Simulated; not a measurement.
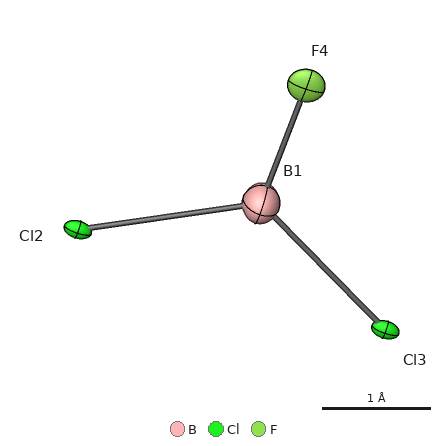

Displacement ellipsoids at the 50 % level, enlarged 3 times, from the internal vibrations of the free molecule (harmonic, no overall translation or rotation; no half-axis is drawn under 0.075 Å). Vibrations computed with RKS PBE0-D4/def2-TZVP. Temperature: 0 K (zero-point motion alone).

### Which atom has the largest mean-square displacement?

B1, with U_eq = 0.0019 Å².

List U_eq and the three principal root-mean-square amplitudes for each kind of atom.

```csv
atom,U_eq (Å²),rms amplitudes (Å)
B1,0.0019,"0.038, 0.041, 0.051"
"Cl2, Cl3",0.00040,"0.005, 0.019, 0.028"
F4,0.00096,"0.011, 0.036, 0.038"
```

Cost: the PBE0-D4/def2-TZVP vibrational analysis behind this (4 atoms in its input) needed 22 s on 2 threads of Arm Neoverse V1. The host was shared, so the time is rough. The program was a development build.
